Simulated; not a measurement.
A series of calculations on C2H6BClO

**1. Relaxation**

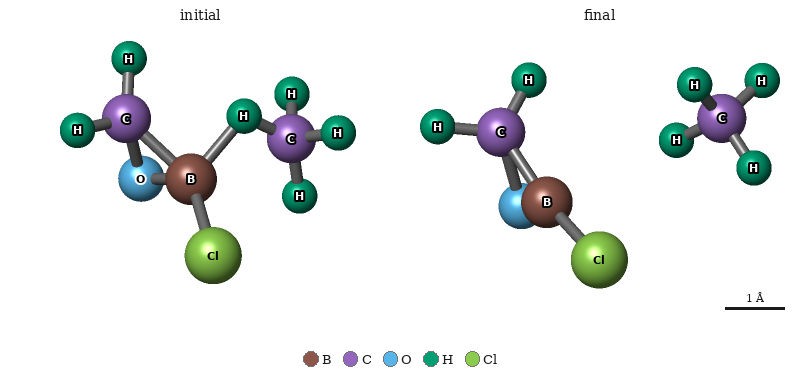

The structure of C$_{2}$H$_{6}$BClO (started from a transition state, displaced along its imaginary mode) before (left) and after (right) a relaxation, at one scale.

The picture is a ball-and-stick view, seen at a tilt.

These are results of RKS PBE0-D4/def2-TZVP, not measurements.

The input:
```yaml
crystal:
  periodic: [false, false, false]
  atoms:
    - {symbol: B, position_ang: [0.123574, -0.712713, 0.014911]}
    - {symbol: C, position_ang: [0.619497, 0.980396, -0.727024]}
    - {symbol: O, position_ang: [-1.143663, -1.028429, -0.400294]}
    - {symbol: C, position_ang: [-1.017675, -0.613426, 0.992887]}
    - {symbol: H, position_ang: [0.307942, 0.660885, 0.209636]}
    - {symbol: Cl, position_ang: [1.627738, -1.681072, 0.002732]}
    - {symbol: H, position_ang: [1.585806, 1.413149, -0.485131]}
    - {symbol: H, position_ang: [-0.171658, 1.705262, -0.887212]}
    - {symbol: H, position_ang: [0.742217, 0.432183, -1.676682]}
    - {symbol: H, position_ang: [-1.628962, 0.258357, 1.237821]}
    - {symbol: H, position_ang: [-1.044814, -1.414591, 1.718556]}
basis:
  gaussian: {orbitals: def2-TZVP}
hamiltonian: {xc: pbe0, dispersion: d4}
relax: {f_tol: 0.005, max_steps: 200}
```

Run as
```bash
dft run in.yaml --threads 4 --pin off --events-out ev --progress --plain --max-ram 9574MiB
```

Q: Summarise the run.

A: After 37 accepted moves (42 points after the start) the energy has fallen by 123.8 kJ/mol. Largest force component: 3.9 eV/Å at the start, 0.004 eV/Å at the end. The line search rejected the trial steps at points 11, 17, 18, 32, 34 of the run, counted from 0. The forces were under the threshold at step 19 (counted from 0), but the run went on from there. H8 moves most after the best rigid fit: 1.22 Å. By element the largest moves are H 1.22 Å, B 0.98 Å, O 0.66 Å, C 0.65 Å, Cl 0.48 Å. Some distances before and after: B1–H5 1.400 → 3.235 Å, B1–C2 1.914 → 3.517 Å, B1–Cl6 1.789 → 1.716 Å, O3–C4 1.459 → 1.515 Å. Bonds break, among them: B1–H5 (1.40 → 3.23 Å). Bond angles that change, for instance: C4–B1–Cl6 132.6° → 157.6°, H5–C2–H9 131.1° → 109.9°, H5–C2–H8 96.9° → 109.2°. Cost: 3.3 min on 4 threads of Arm Neoverse N1, with other jobs on the host.

**2. Relaxation**

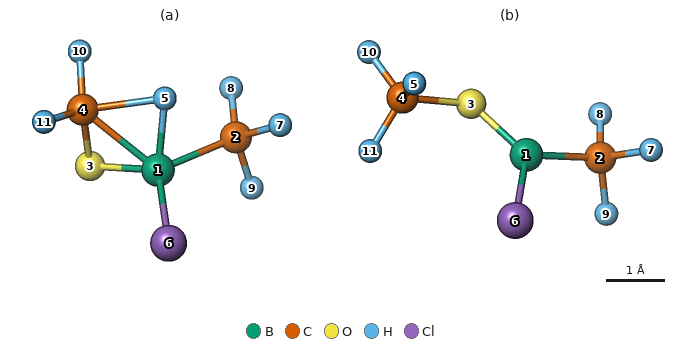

The structure of C₂H₆BClO (started from a transition state, displaced along its imaginary mode) before (left) and after (right) a relaxation, at one scale.

The picture is a ball-and-stick view, seen at a tilt.

Computed with RKS PBE0-D4/def2-TZVP. Settings: force threshold 0.005 eV/Å; at most 200 steps.

> What changed between the two?

The atom that moves furthest after the best rigid fit is H5 (1.95 Å). Largest moves by element: H 1.95 Å, O 1.39 Å, C 0.64 Å, B 0.57 Å, Cl 0.41 Å. Among the contacts that change: B1–H5 1.302 → 2.784 Å, B1–C4 1.693 → 2.439 Å, C4–H5 1.467 → 1.092 Å, B1–O3 1.453 → 1.341 Å. Bonds break, among them: B1–H5 (1.30 → 2.78 Å). Among the angles between lasting bonds that change: B1–O3–C4 73.7° → 124.3°, B1–C2–H9 98.0° → 110.4°, O3–C4–H10 116.1° → 107.2°. Among other motions, torsion angles change about B1–O3 by about 90°, O3–C4 by about 45°. The energy falls by 2.651 eV in 17 geometry steps. Largest force component: 1.6 eV/Å at the start, 0.0022 eV/Å at the end. The run took 91 s on 4 threads of Arm Neoverse N1 (shared host).

**3. Reaction**

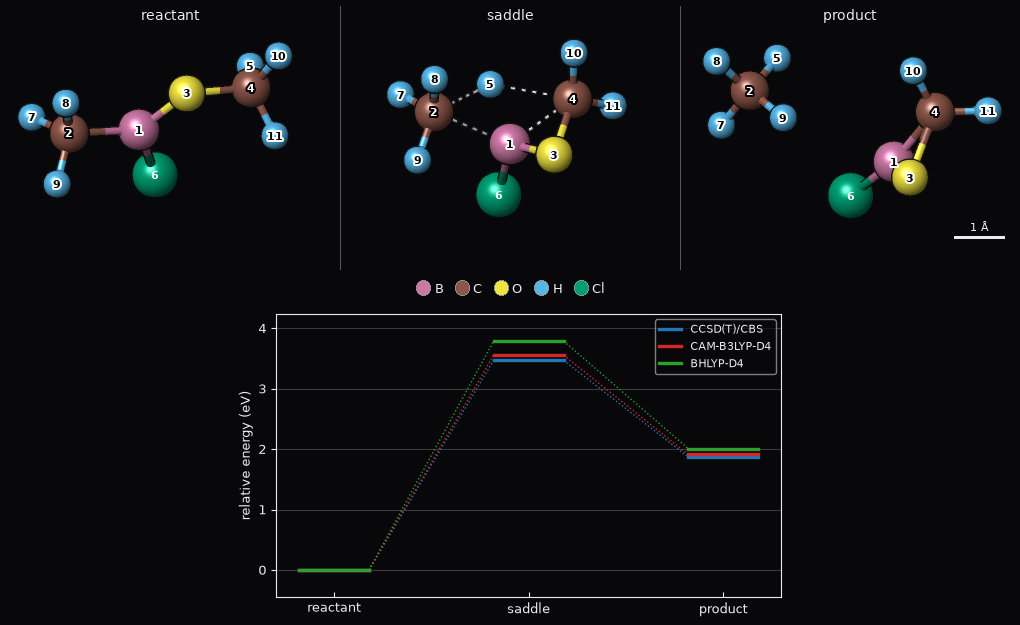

A reaction step of C2H6BClO, with its energy diagram. Style: ball-and-stick. Shown from a free direction. Dashed sticks mark bonds that form or break.

Stationary points at PBE0-D4/def2-TZVP, single-point energies with CCSD(T)/CBS, CAM-B3LYP-D4, BHLYP-D4 (def2-TZVPP where no basis is named). The energies are electronic, without zero-point or thermal terms, and both ends are the minima reached downhill from the saddle, with any fragments still in contact. CCSD(T)/CBS stands for a frozen-core estimate: MP2 correlation extrapolated from def2-TZVPP and def2-QZVPP, CCSD(T) minus MP2 from the smaller set.

What happens, and what does it cost?

Counted by bonded pieces, the reactant holds C₂H₆BClO and the product holds CH₂BClO + CH₄. From the reactant over the saddle to the product, bonds form: B1–C4 (2.44 → 1.60 → 1.50 Å), C2–H5 (4.25 → 1.38 → 1.09 Å). Bonds break: B1–C2 (1.56 → 1.76 → 3.52 Å), C4–H5 (1.09 → 1.72 → 3.39 Å). The saddle has one imaginary mode, 1089i cm⁻¹. With CCSD(T)/CBS the barrier is 3.47 eV from the reactant and 1.60 eV from the product, and the product lies 1.87 eV above the reactant.

| level | barrier from the reactant (eV) | barrier from the product (eV) | the product less the reactant (eV) |
| --- | --- | --- | --- |
| CCSD(T)/CBS | 3.47 | 1.60 | 1.87 |
| CAM-B3LYP-D4 | 3.55 | 1.64 | 1.91 |
| BHLYP-D4 | 3.79 | 1.78 | 2.01 |

Against CCSD(T)/CBS, CAM-B3LYP-D4 comes closest on the barrier from the reactant (+0.09 eV) and BHLYP-D4 misses most (+0.32 eV).

**4. Reaction**

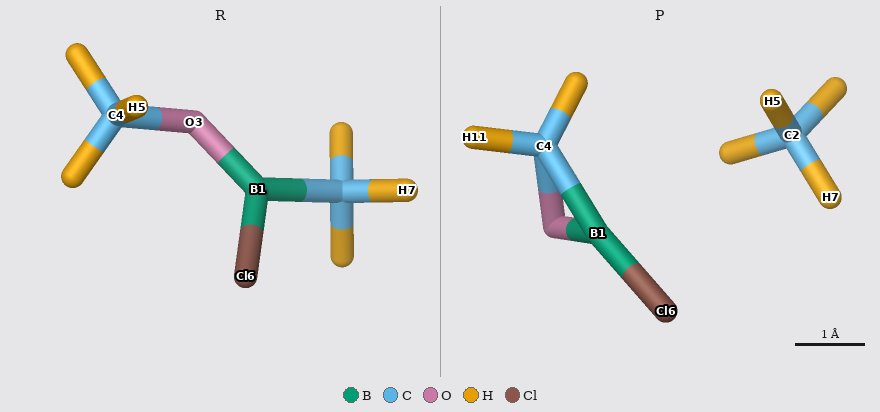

Reactant (R) and product (P) of one elementary step of C$_{2}$H$_{6}$BClO. A stick model, seen from a free direction.

Stationary points at PBE0-D4/def2-TZVP, single-point energies with PBE-QIDH, r2SCAN-D4, BHLYP-D4, BLYP-D4 (def2-TZVPP where no basis is named). The energies are electronic, without zero-point or thermal terms, and both ends are the minima reached downhill from the saddle, with any fragments still in contact.

### What is the transition state like, and how high is the barrier?

Counted by bonded pieces, R holds C₂H₆BClO and P holds CH₂BClO + CH₄. From R over the saddle to P, bonds form: B–C (2.44 → 1.60 → 1.50 Å), C–H (4.25 → 1.38 → 1.09 Å). Bonds break: B–C (1.56 → 1.76 → 3.52 Å), C–H (1.09 → 1.72 → 3.39 Å). The saddle has one imaginary mode, 1089i cm⁻¹. With PBE-QIDH the barrier is 77.4 kcal/mol from R and 32.7 kcal/mol from P, and P lies 44.8 kcal/mol above R.

| level | barrier from R (kcal/mol) | barrier from P (kcal/mol) | P less R (kcal/mol) |
| --- | --- | --- | --- |
| PBE-QIDH | 77.4 | 32.7 | 44.8 |
| r2SCAN-D4 | 73.5 | 31.3 | 42.1 |
| BHLYP-D4 | 87.3 | 41.0 | 46.3 |
| BLYP-D4 | 76.4 | 37.0 | 39.4 |

The saddle point in the same view, with dashed sticks for the bonds that form or break:

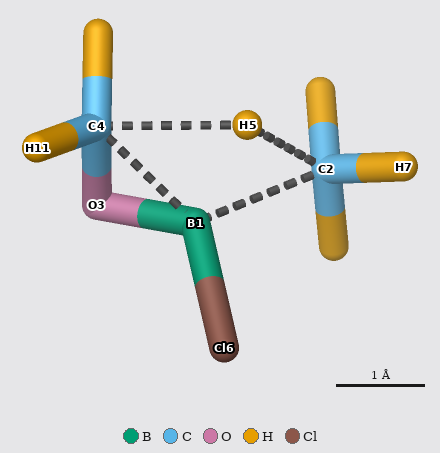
